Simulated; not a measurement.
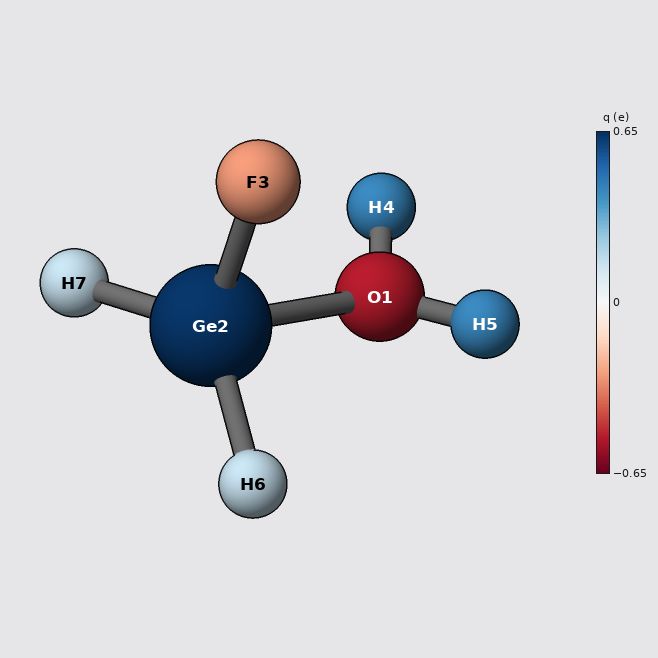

Atoms are coloured by their Mulliken charges. Charge +1, singlet. The geometry was computed by an optimisation with PBE0-D4/def2-TZVP. No frequency run is at hand to confirm it as a minimum. Level of theory: RKS PBE0-D4/def2-TZVP.

### Which atom carries the highest charge (most positive or least negative)?

Ge2 (0.63 e).

### And the lowest?

O1 (−0.51 e).

List the Mulliken charges.

| atom | value (e) |
| --- | --- |
| O1 | −0.51 |
| Ge2 | 0.63 |
| F3 | −0.28 |
| H4 | 0.42 |
| H5 | 0.42 |
| H6 | 0.15 |
| H7 | 0.15 |

Mulliken values depend strongly on the basis set and can even reverse the polarity of a bond.

The PBE0-D4/def2-TZVP run behind this (7 atoms in its input) needed 6 s on 2 threads of AMD EPYC 9B45. The host was shared, and the program was a development build.
